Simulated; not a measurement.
**Photoemission of amorphous Ge**

How wide do site differences make the core lines of amorphous Ge?

Method: DFT, PBEsol, plane-wave PAW, scalar-relativistic; PAW set soft_1.

## 1. The structure

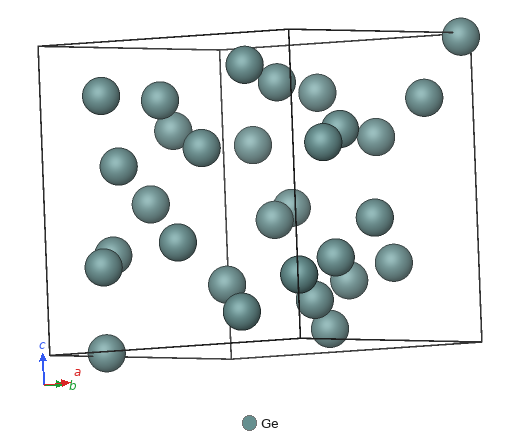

The cell as given, slightly off an axis (germanium teal).

The cell holds 30 atoms: 30 Ge. Cell: a = 8.978 Å, b = 8.978 Å, c = 8.978 Å, α = 90.0°, β = 90.0°, γ = 90.0°. How the cell was made: glass; density 5.0 g/cm³; hottest run set to 2200 K; random start, relaxed, three short dynamics runs, relaxed.

## 2. Relaxing the atoms

Random starting positions are first pushed apart, with loose settings.

The input, input.yaml:

```yaml
crystal:
  lattice:
    - [8.9779155195, 0.0, 0.0]
    - [0.0, 8.9779155195, 0.0]
    - [0.0, 0.0, 8.9779155195]
  atoms:
    - { symbol: Ge, position: [0.2616121342, 0.2984911434, 0.8142257406] }
    - { symbol: Ge, position: [0.0919159421, 0.600100526, 0.7285605268] }
    - { symbol: Ge, position: [0.1879010734, 0.0551466273, 0.2749693679] }
    - { symbol: Ge, position: [0.6574330149, 0.5622656628, 0.1500622633] }
    - { symbol: Ge, position: [0.4326307908, 0.6692972986, 0.4227846733] }
    - { symbol: Ge, position: [0.6331843993, 0.9674359525, 0.6830648223] }
    - { symbol: Ge, position: [0.3916248331, 0.1872525697, 0.3459606656] }
    - { symbol: Ge, position: [0.3181466006, 0.9242168965, 0.4709098854] }
    - { symbol: Ge, position: [0.6937588422, 0.1072073085, 0.1045435584] }
    - { symbol: Ge, position: [0.2019074475, 0.8844496737, 0.6798114615] }
    - { symbol: Ge, position: [0.8492363236, 0.6444362692, 0.4065423977] }
    - { symbol: Ge, position: [0.5165781941, 0.5934435178, 0.8621179849] }
    - { symbol: Ge, position: [0.8293561258, 0.4980560549, 0.6925181318] }
    - { symbol: Ge, position: [0.3390253746, 0.5228285039, 0.216223391] }
    - { symbol: Ge, position: [0.4564306209, 0.8977341471, 0.8351832047] }
    - { symbol: Ge, position: [0.1717770151, 0.1812062262, 0.6038055173] }
    - { symbol: Ge, position: [0.0994111179, 0.4505845356, 0.4884985731] }
    - { symbol: Ge, position: [0.5065514916, 0.9647618089, 0.2266260634] }
    - { symbol: Ge, position: [0.0128310935, 0.2966263297, 0.009805349] }
    - { symbol: Ge, position: [0.6133276765, 0.2854326055, 0.9096330101] }
    - { symbol: Ge, position: [0.9618699582, 0.0594348654, 0.2090597192] }
    - { symbol: Ge, position: [0.5630231833, 0.7706602295, 0.0640242313] }
    - { symbol: Ge, position: [0.903327927, 0.8669729635, 0.7937554154] }
    - { symbol: Ge, position: [0.9439107664, 0.2446600957, 0.6407818595] }
    - { symbol: Ge, position: [0.4225408376, 0.2954200074, 0.6511033852] }
    - { symbol: Ge, position: [0.1957635035, 0.0657042256, 0.8293194985] }
    - { symbol: Ge, position: [0.7278311985, 0.9081867944, 0.2703854733] }
    - { symbol: Ge, position: [0.9889826274, 0.9634961174, 0.9878528399] }
    - { symbol: Ge, position: [0.8230704432, 0.4570588016, 0.2771699675] }
    - { symbol: Ge, position: [0.058781247, 0.2892285601, 0.3232460882] }
kpoints:
  mp_grid: { grid: [1, 1, 1] }
scf:
  occupations: { method: fermi_dirac, width: 0.1 }
  n_extra_bands: 21
hamiltonian:
  xc: pbesol
  pseudopotentials: { kind: paw, paw: { folder: soft_1 }, xc_functional: pbe }
output:
  forces: true
basis:
  ecutwfc: 320
relax:
  f_tol: 0.2
  max_steps: 25
```

On the command line:

```
$ dft run input.yaml --threads 8 --pin off --max-ram 23552MiB --backend cpu --events-out ev --progress --plain --runs-dir out
```

Numbers of over 12 decimals in the logs are rounded to 6 here.

The program printed:

```text
Warning: basis.ecutwfc = 320 eV is below the records' recommended 420 eV, and the density's cutoff is lower with it unless basis.ecutrho_ratio is high enough to keep the records' density cutoff: compare with a run at a higher cutoff
scf.n_extra_bands = 21 over 210 filled bands (N_el = 420.0): the run solves 231 bands
Engine: dft, aarch64-unknown-linux-gnu
Pseudopotentials: kind: paw
Pseudopotential: Ge, paw, valence charge 14, recommended cutoff 420 eV (normal), soft_1/Ge.paw
Functional definition: PBEsol
  exchange = pbesol_x
  correlation = pbesol_c
Crystal: 30 atoms, lattice volume = 723.647 Å³
Basis set: ecut = 320 eV, 9435 PW (Γ), exchange–correlation on 108×108×108 points (8 copies of the dense FFT grid, shifted against one another)
Bands: 231, of which v1, the nominal top of the filled ones, is band 210 counted from 1 (209 counted from 0)
Symmetry: 1 space group operations
Space group: P1 (ITA 1), of the structure as read, at distance tolerance 9.0e-5 Å
k-points: 1
Non-local potential: Ge, projectors of the file, l = 0: 2, l = 1: 2, l = 2: 3, l = 3: 1
PAW form: soft (Blöchl's): semilocal exchange-correlation on the pseudo side does not see the compensation charge
PAW frozen core: Ge, regenerated for the run's functional, and the local potential with it (the file was generated under x = pbe(κ = 0.804, μ = 0.219515), c = pbe(β = 0.066725))
PAW one-centre angular grid: Ge, 590 points (default); XC on 64 Gauss nodes
Initial density: superposition of atomic densities (chi_scale 0.1, normalization cell)
Initial wavefunctions: pseudopotential atomic-orbital guess
Functional: x = pbesol(κ = 0.804, μ = 0.123457), c = pbesol(β = 0.046)
SCF iter   1: F=—  HF=-127575.764710 eV  |F-HF|=—  |Δ(HF+E_count)|=         —  Δρ=2.80e-2  dr2=1.25e1  ethr=3.10e-3  ⟨swp⟩=6.0  Hψ=860  notcnv=0
preconditioner: auto → LDOS  [metal: Δε(μ)=0.093 eV  Ē_g=20.526 eV  σ=0.100 eV  W_gap=0.23  n_scr=178 (ndim 8)  ℏωp=28.3 eV  f_vac=0.081  D(μ)=19.71/eV (n_scr^D=146)  β→1.0]
SCF iter   2: F=—  HF=-127574.021181 eV  |F-HF|=—  |Δ(HF+E_count)|=    1.74e0  Δρ=1.51e-2  dr2=2.98e0  ethr=2.98e-3  ⟨swp⟩=3.0  Hψ=524  notcnv=0
SCF iter   3: F=—  HF=-127573.294130 eV  |F-HF|=—  |Δ(HF+E_count)|=   7.27e-1  Δρ=4.95e-3  dr2=6.21e-1  ethr=7.09e-4  ⟨swp⟩=3.0  Hψ=475  notcnv=0
SCF iter   4: F=—  HF=-127573.174138 eV  |F-HF|=—  |Δ(HF+E_count)|=   1.20e-1  Δρ=1.63e-3  dr2=7.37e-2  ethr=1.48e-4  ⟨swp⟩=2.0  Hψ=462  notcnv=0
SCF iter   5: F=—  HF=-127573.163817 eV  |F-HF|=—  |Δ(HF+E_count)|=   1.03e-2  Δρ=5.55e-4  dr2=7.70e-3  ethr=1.76e-5  ⟨swp⟩=2.0  Hψ=291  notcnv=0
SCF iter   6: F=—  HF=-127573.162979 eV  |F-HF|=—  |Δ(HF+E_count)|=   8.37e-4  Δρ=1.87e-4  dr2=7.09e-4  ethr=1.83e-6  ⟨swp⟩=2.0  Hψ=443  notcnv=0
SCF iter   7: F=—  HF=-127573.162969 eV  |F-HF|=—  |Δ(HF+E_count)|=   1.06e-5  Δρ=7.05e-5  dr2=1.05e-4  ethr=1.69e-7  ⟨swp⟩=2.0  Hψ=443  notcnv=0
SCF iter   8: F=-127573.162939 eV  HF=-127573.162952 eV  |F-HF|=1.31e-5  |Δ(HF+E_count)|=   1.64e-5  Δρ=2.70e-5  dr2=1.67e-5  ethr=2.38e-8  ⟨swp⟩=2.0  Hψ=727  notcnv=0
SCF 1 converged in 8 iterations: F = -127573.162939 eV  dr2 = 1.67e-5
  greatest PAW one-centre occupation: 0.998 electrons in one spin orbital (limit 2), on the Ge atom at site 15 (counted from 0), in its partial waves of l = 2
relax step   1: F+E_penalty+E_count = -127573.16293928 eV  Δ(F+E_penalty+E_count) = +0.000e0 eV  max|allowed force component| = 7.536e0 eV/Å  Δτ_max = 0.0000 Å  (8 SCF iters, dr2 threshold 1.00e-4 eV, accepted)
Initial density: handed on by an earlier stage of this run
Initial wavefunctions: those handed on with the density
iter 1 solved again at ethr=2.97e-4 eV; its pass at ethr=3.10e-3 eV (dr2=1.25e0 eV) is discarded
SCF iter   1: F=—  HF=-127583.675322 eV  |F-HF|=—  |Δ(HF+E_count)|=         —  Δρ=9.94e-3  dr2=1.24e0  ethr=2.97e-4  ⟨swp⟩=1.0  Hψ=923  notcnv=0
preconditioner: auto → LDOS  [metal: Δε(μ)=0.201 eV  Ē_g=20.520 eV  σ=0.100 eV  W_gap=0.46  n_scr=178 (ndim 8)  ℏωp=28.3 eV  f_vac=0.099  D(μ)=18.15/eV (n_scr^D=122)  β→1.0]
SCF iter   2: F=—  HF=-127583.546164 eV  |F-HF|=—  |Δ(HF+E_count)|=   1.29e-1  Δρ=4.51e-3  dr2=3.19e-1  ethr=2.96e-4  ⟨swp⟩=3.0  Hψ=314  notcnv=0
SCF iter   3: F=—  HF=-127583.469100 eV  |F-HF|=—  |Δ(HF+E_count)|=   7.71e-2  Δρ=1.45e-3  dr2=5.29e-2  ethr=7.59e-5  ⟨swp⟩=2.0  Hψ=461  notcnv=0
SCF iter   4: F=—  HF=-127583.460247 eV  |F-HF|=—  |Δ(HF+E_count)|=   8.85e-3  Δρ=4.41e-4  dr2=5.35e-3  ethr=1.26e-5  ⟨swp⟩=2.0  Hψ=280  notcnv=0
SCF iter   5: F=—  HF=-127583.459542 eV  |F-HF|=—  |Δ(HF+E_count)|=   7.06e-4  Δρ=1.57e-4  dr2=5.44e-4  ethr=1.27e-6  ⟨swp⟩=2.0  Hψ=286  notcnv=0
SCF iter   6: F=-127583.459398 eV  HF=-127583.459453 eV  |F-HF|=5.50e-5  |Δ(HF+E_count)|=   8.82e-5  Δρ=5.44e-5  dr2=6.52e-5  ethr=2.38e-8  ⟨swp⟩=2.0  Hψ=888  notcnv=0
SCF 2 converged in 6 iterations: F = -127583.459398 eV  dr2 = 6.52e-5
  greatest PAW one-centre occupation: 0.998 electrons in one spin orbital (limit 2), on the Ge atom at site 17 (counted from 0), in its partial waves of l = 2
relax step   2: F+E_penalty+E_count = -127583.45939841 eV  Δ(F+E_penalty+E_count) = -1.030e1 eV  max|allowed force component| = 2.864e0 eV/Å  Δτ_max = 0.1937 Å  (6 SCF iters, dr2 threshold 1.00e-4 eV, accepted)
iter 1 solved again at ethr=1.91e-4 eV; its pass at ethr=3.10e-3 eV (dr2=8.00e-1 eV) is discarded
SCF iter   1: F=—  HF=-127588.470118 eV  |F-HF|=—  |Δ(HF+E_count)|=         —  Δρ=8.30e-3  dr2=8.02e-1  ethr=1.91e-4  ⟨swp⟩=1.0  Hψ=776  notcnv=0
preconditioner: auto → LDOS  [insulator: Δε(μ)=0.315 eV  Ē_g=20.470 eV  σ=0.100 eV  W_gap=0.66  n_scr=178 (ndim 8)  ℏωp=28.3 eV  f_vac=0.093  D(μ)=12.25/eV (n_scr^D=80)  ε∞_Penn≈2.9  β→1.0]
SCF iter   2: F=—  HF=-127588.384972 eV  |F-HF|=—  |Δ(HF+E_count)|=   8.51e-2  Δρ=3.19e-3  dr2=1.68e-1  ethr=1.91e-4  ⟨swp⟩=2.0  Hψ=311  notcnv=0
SCF iter   3: F=—  HF=-127588.348411 eV  |F-HF|=—  |Δ(HF+E_count)|=   3.66e-2  Δρ=1.02e-3  dr2=2.55e-2  ethr=4.01e-5  ⟨swp⟩=2.0  Hψ=452  notcnv=0
SCF iter   4: F=—  HF=-127588.343961 eV  |F-HF|=—  |Δ(HF+E_count)|=   4.45e-3  Δρ=2.61e-4  dr2=1.41e-3  ethr=6.06e-6  ⟨swp⟩=2.0  Hψ=280  notcnv=0
SCF iter   5: F=—  HF=-127588.343767 eV  |F-HF|=—  |Δ(HF+E_count)|=   1.94e-4  Δρ=8.46e-5  dr2=1.23e-4  ethr=3.36e-7  ⟨swp⟩=3.0  Hψ=504  notcnv=0
SCF iter   6: F=-127588.343740 eV  HF=-127588.343747 eV  |F-HF|=6.93e-6  |Δ(HF+E_count)|=   2.03e-5  Δρ=2.51e-5  dr2=1.01e-5  ethr=2.38e-8  ⟨swp⟩=2.0  Hψ=870  notcnv=0
SCF 3 converged in 6 iterations: F = -127588.343740 eV  dr2 = 1.01e-5
  greatest PAW one-centre occupation: 0.998 electrons in one spin orbital (limit 2), on the Ge atom at site 18 (counted from 0), in its partial waves of l = 2
[...]
relax step  16: F+E_penalty+E_count = -127600.42710820 eV  Δ(F+E_penalty+E_count) = -2.679e-1 eV  max|allowed force component| = 1.796e-1 eV/Å  Δτ_max = 0.1937 Å  (9 SCF iters, accepted)
relax step  17: F+E_penalty+E_count = -127600.76224034 eV  Δ(F+E_penalty+E_count) = -3.351e-1 eV  max|allowed force component| = 3.298e-1 eV/Å  Δτ_max = 0.1951 Å  (9 SCF iters, accepted)
relax step  18: F+E_penalty+E_count = -127601.05552670 eV  Δ(F+E_penalty+E_count) = -2.933e-1 eV  max|allowed force component| = 2.448e-1 eV/Å  Δτ_max = 0.1974 Å  (6 SCF iters, dr2 threshold 7.26e-5 eV, accepted)
relax step  19: F+E_penalty+E_count = -127601.22075358 eV  Δ(F+E_penalty+E_count) = -1.652e-1 eV  max|allowed force component| = 6.546e-1 eV/Å  Δτ_max = 0.1902 Å  (9 SCF iters, accepted)
relax step  20: F+E_penalty+E_count = -127601.39956686 eV  Δ(F+E_penalty+E_count) = -1.788e-1 eV  max|allowed force component| = 1.941e-1 eV/Å  Δτ_max = 0.1937 Å  (5 SCF iters, dr2 threshold 1.00e-4 eV, accepted)
relax step  21: F+E_penalty+E_count = -127601.39960782 eV  Δ(F+E_penalty+E_count) = -4.097e-5 eV  max|allowed force component| = 1.941e-1 eV/Å  Δτ_max = 0.0000 Å  (6 SCF iters, accepted)
relax step  22: F+E_penalty+E_count = -127601.55230905 eV  Δ(F+E_penalty+E_count) = -1.527e-1 eV  max|allowed force component| = 2.071e-1 eV/Å  Δτ_max = 0.1952 Å  (11 SCF iters, accepted)
relax step  23: F+E_penalty+E_count = -127601.69076390 eV  Δ(F+E_penalty+E_count) = -1.385e-1 eV  max|allowed force component| = 2.048e-1 eV/Å  Δτ_max = 0.1951 Å  (6 SCF iters, dr2 threshold 4.29e-5 eV, accepted)
relax step  24: F+E_penalty+E_count = -127601.78873960 eV  Δ(F+E_penalty+E_count) = -9.798e-2 eV  max|allowed force component| = 1.890e-1 eV/Å  Δτ_max = 0.1958 Å  (6 SCF iters, dr2 threshold 4.11e-5 eV, accepted)
iter 1 solved again at ethr=4.86e-9 eV; its pass at ethr=3.10e-3 eV (dr2=2.04e-5 eV) is discarded
SCF iter   1: F=—  HF=-127601.788564 eV  |F-HF|=—  |Δ(HF+E_count)|=         —  Δρ=3.36e-5  dr2=2.04e-5  ethr=4.86e-9  ⟨swp⟩=1.0  Hψ=568  notcnv=0
preconditioner: auto → Resta (q_TF=auto, 2.492 Å⁻¹)  ε∞=2.8  [insulator: Δε(μ)=0.875 eV  Ē_g=20.865 eV  σ=0.100 eV  W_gap=0.98  n_scr=178 (ndim 8)  ℏωp=28.3 eV  f_vac=0.143  D(μ)=0.75/eV (n_scr^D=0)  ε∞_Penn≈2.8]
SCF iter   2: F=—  HF=-127601.788748 eV  |F-HF|=—  |Δ(HF+E_count)|=   1.84e-4  Δρ=1.92e-5  dr2=6.78e-6  ethr=4.86e-9  ⟨swp⟩=2.0  Hψ=272  notcnv=0
SCF iter   3: F=—  HF=-127601.788749 eV  |F-HF|=—  |Δ(HF+E_count)|=   1.84e-6  Δρ=1.26e-5  dr2=2.13e-6  ethr=1.61e-9  ⟨swp⟩=2.0  Hψ=267  notcnv=0
SCF iter   4: F=—  HF=-127601.788752 eV  |F-HF|=—  |Δ(HF+E_count)|=   2.75e-6  Δρ=7.11e-6  dr2=1.23e-6  ethr=5.06e-10  ⟨swp⟩=2.0  Hψ=283  notcnv=0
SCF iter   5: F=-127601.788753 eV  HF=-127601.788753 eV  |F-HF|=1.92e-7  |Δ(HF+E_count)|=   6.31e-7  Δρ=1.76e-6  dr2=7.57e-8  ethr=2.38e-11  ⟨swp⟩=3.0  Hψ=786  notcnv=0
SCF 25 converged in 5 iterations: F = -127601.788753 eV  dr2 = 7.57e-8
relax step  25: F+E_penalty+E_count = -127601.78875300 eV  Δ(F+E_penalty+E_count) = -1.339e-5 eV  max|allowed force component| = 1.889e-1 eV/Å  Δτ_max = 0.0000 Å  (5 SCF iters, accepted)
SCF converged after 5 iterations
Free energy (F): -127601.788753 eV
Harris-Foulkes:  -127601.788753 eV  (|F-HF|=1.92e-7)
Internal energy: -127601.744305 eV  (E = F + TS)
E sigma→0 (E₀):  -127601.766529 eV
Entropy (-TS):   -0.044448 eV (-1.482 meV/atom)
Fermi energy:    7.295607 eV
--- Per-component energies (eV) ---
  E_band       = -4875.445189
  E_kinetic    = 2757.119133
  E_local      = -77746.963380  (includes V_loc(G=0)·N_el)
  E_nonlocal   = 6511.652874
  E_hartree    = 37078.714989
  E_xc         = -2142.487243
  E_vxc        = -1962.345588  (∫ρ·V_xc dr)
  E_paw        = -59080.690462  (= ΣΔE_a)
  E_vpaw       = -8592.362307  (= ΣTr[D̂ρ^β])
  E_aug_tail   = 0.002228  (compensation charges beyond the density's cutoff)
  E_ewald      = -35006.630576
  E_core_change = 27.538133  (= ΣΔE_core)
  E_smearing   = -0.044448  (= −TS)
  E_closure    = 0.000000  (closes the sum)
  Σ components = -127601.788753   (vs F -127601.788753, Δ=0.00e0)
--- Forces (eV/Å), atoms counted from 1 ---
  atom   1  Ge    -0.03765881     0.02307281     0.04400815
  atom   2  Ge    -0.07914060    -0.06559423     0.01685142
  atom   3  Ge     0.02851141    -0.10599530     0.01102052
  atom   4  Ge    -0.05027589     0.16686108    -0.03735160
  atom   5  Ge     0.05022035     0.00155311    -0.05968763
  atom   6  Ge    -0.10528510    -0.03260448    -0.10069667
  atom   7  Ge     0.08786920    -0.08060089    -0.02444948
  atom   8  Ge     0.01199808     0.02043699     0.07465107
  atom   9  Ge     0.07903807     0.03636851    -0.01342827
  atom  10  Ge     0.06561169    -0.05723816    -0.02298759
  atom  11  Ge     0.04223106     0.03452733     0.18894755
  atom  12  Ge    -0.03571518     0.02159590     0.03632925
  atom  13  Ge     0.03109924    -0.02783987    -0.02284851
  atom  14  Ge    -0.04685782     0.02160149    -0.03698589
  atom  15  Ge     0.04319507    -0.04856174     0.04030792
  atom  16  Ge     0.01056855     0.01990232     0.01401354
  atom  17  Ge     0.00416798     0.01455535     0.06710379
  atom  18  Ge     0.00170839    -0.07856453    -0.03143480
  atom  19  Ge     0.08785881     0.03594884    -0.11803443
  atom  20  Ge    -0.01512124     0.11451793     0.04896271
  atom  21  Ge    -0.00739605    -0.05099879    -0.02523484
  atom  22  Ge    -0.13829865     0.18022168    -0.15973409
  atom  23  Ge    -0.02364203     0.00095189    -0.02382869
  atom  24  Ge     0.02032685     0.04180434     0.03462894
  atom  25  Ge     0.01133572    -0.14270604    -0.00254668
  atom  26  Ge     0.08323102     0.01236732    -0.03215502
  atom  27  Ge    -0.05193216     0.07573582     0.03316817
  atom  28  Ge    -0.07654458     0.03030230     0.05044642
  atom  29  Ge     0.03020053    -0.06034056     0.01697691
  atom  30  Ge    -0.02138114    -0.10119048     0.03392002
  max |Σ_I F_I| component: 8.99e-5 eV/Å
--- Relaxed structure (25 steps of the walk, 25 accepted, 0 SCFs on fresh bases) ---
  F+E_penalty+E_count = -127601.78875300 eV   max|allowed force component| = 1.889e-1 eV/Å
  atoms:
    - { symbol: Ge, position: [0.230066, 0.315748, 0.776174] }
    - { symbol: Ge, position: [0.044325, 0.540556, 0.723683] }
    - { symbol: Ge, position: [0.105693, 0.075102, 0.262569] }
    - { symbol: Ge, position: [0.596245, 0.522641, 0.124183] }
    - { symbol: Ge, position: [0.535395, 0.539397, 0.460354] }
    - { symbol: Ge, position: [0.630153, 1.025639, 0.720943] }
    - { symbol: Ge, position: [0.573431, 0.234743, 0.405910] }
    - { symbol: Ge, position: [0.445111, 0.774067, 0.597579] }
    - { symbol: Ge, position: [0.583804, 0.198285, 0.062126] }
    - { symbol: Ge, position: [0.179486, 0.843670, 0.701906] }
    - { symbol: Ge, position: [0.741384, 0.714981, 0.403319] }
    - { symbol: Ge, position: [0.574300, 0.540144, 0.828816] }
    - { symbol: Ge, position: [0.785406, 0.675836, 0.708679] }
    - { symbol: Ge, position: [0.388463, 0.370439, 0.224629] }
    - { symbol: Ge, position: [0.544445, 0.822795, 0.873319] }
    - { symbol: Ge, position: [0.232396, 0.107653, 0.559907] }
    - { symbol: Ge, position: [-0.018663, 0.389648, 0.471179] }
    - { symbol: Ge, position: [0.386589, 1.034468, 0.173608] }
    - { symbol: Ge, position: [-0.030702, 0.355506, -0.054936] }
    - { symbol: Ge, position: [0.691887, 0.278439, 0.814362] }
    - { symbol: Ge, position: [0.800328, 0.052755, 0.169268] }
    - { symbol: Ge, position: [0.605894, 0.832530, 0.161940] }
    - { symbol: Ge, position: [0.919908, 0.935733, 0.757936] }
    - { symbol: Ge, position: [0.961651, 0.220686, 0.687644] }
    - { symbol: Ge, position: [0.476751, 0.341681, 0.650246] }
    - { symbol: Ge, position: [0.333993, 0.050335, 0.839085] }
    - { symbol: Ge, position: [0.581981, 0.952292, 0.438692] }
    - { symbol: Ge, position: [1.075139, 1.052106, 0.982218] }
    - { symbol: Ge, position: [0.792146, 0.354118, 0.238573] }
    - { symbol: Ge, position: [0.086737, 0.359803, 0.208635] }
```

It took 36 s on 8 threads of Arm Neoverse V1, shared host; peak memory 0.73 GiB; 4.1 min of CPU time.

Relaxation path (22 of 25):

| step | energy less that of the first step (eV) | largest force component (eV/Å) |
| --- | --- | --- |
| 1 | 0.0000 | 7.5361 |
| 2 | -10.2965 | 2.8636 |
| 3 | -15.1808 | 1.5924 |
| 4 | -18.1837 | 0.8208 |
| 6 | -21.1026 | 0.6166 |
| 7 | -22.2695 | 0.6297 |
| 8 | -23.0258 | 0.4962 |
| 9 | -23.8077 | 0.5557 |
| 10 | -24.5512 | 0.4928 |
| 11 | -25.3010 | 0.4101 |
| 12 | -25.9315 | 0.3772 |
| 14 | -26.6871 | 0.2696 |
| 15 | -26.9963 | 0.2197 |
| 16 | -27.2642 | 0.1796 |
| 17 | -27.5993 | 0.3298 |
| 18 | -27.8926 | 0.2448 |
| 19 | -28.0578 | 0.6546 |
| 20 | -28.2366 | 0.1941 |
| 22 | -28.3894 | 0.2071 |
| 23 | -28.5278 | 0.2048 |
| 24 | -28.6258 | 0.1890 |
| 25 | -28.6258 | 0.1890 |

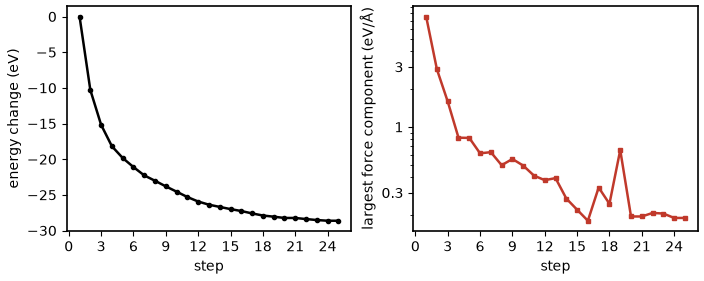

Energy and largest force along the relaxation.

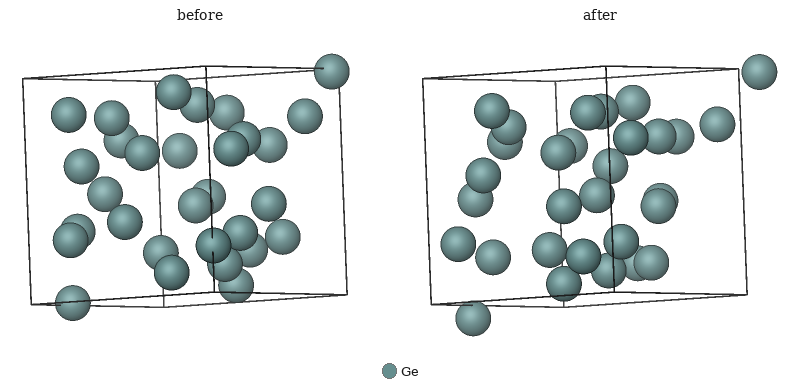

The structure before and after the relaxation, drawn at the same scale.

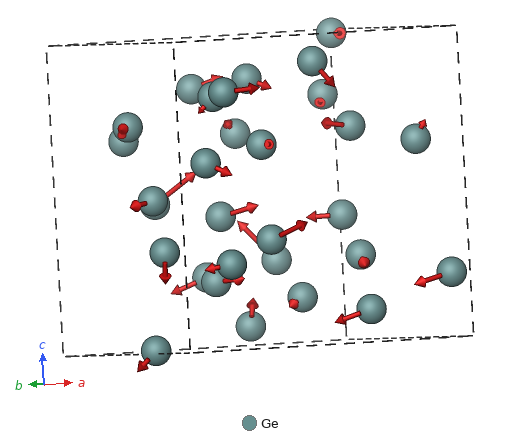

Displacements in the relaxation, scaled; the longest in the cell stands for 2.10 Å.

The atoms that moved most (Å):

| atom | dx | dy | dz | length |
| --- | --- | --- | --- | --- |
| Ge8 | 1.140 | -1.348 | 1.137 | 2.100 |
| Ge27 | -1.309 | 0.396 | 1.511 | 2.038 |
| Ge7 | 1.632 | 0.426 | 0.538 | 1.771 |
| Ge13 | -0.395 | 1.596 | 0.145 | 1.651 |
| Ge5 | 0.923 | -1.166 | 0.337 | 1.525 |
| Ge21 | -1.450 | -0.060 | -0.357 | 1.495 |
| Ge14 | 0.444 | -1.368 | 0.075 | 1.440 |
| Ge9 | -0.987 | 0.818 | -0.381 | 1.337 |

This step gave:

- free energy: -127601.7888 eV
- energy at zero smearing: -127601.7665 eV
- smearing term TS: 0.04445 eV
- Fermi energy: 7.296 eV
- gap by band count: 0.8755 eV
- symmetry operations: 1

The relaxation ends 954 meV an atom lower, with a largest force component of 0.19 eV/Å.

(Part 1 of 6 ends here.)

[Logs are printed without paths, hosts, clocks, repeated set-up lines and the standing remarks that a program may print on its own settings, such as how far it seeks lower states.]

[Hosts, paths, dates, database ids (printed as entryN), source tags and the programs' standing remarks are cut or masked in the printed files.]

[Maps of the electrostatic potential energy from the program leave out the sawtooth potential of an applied field or a dipole correction, so their vacuum need not be flat; work functions include it.]
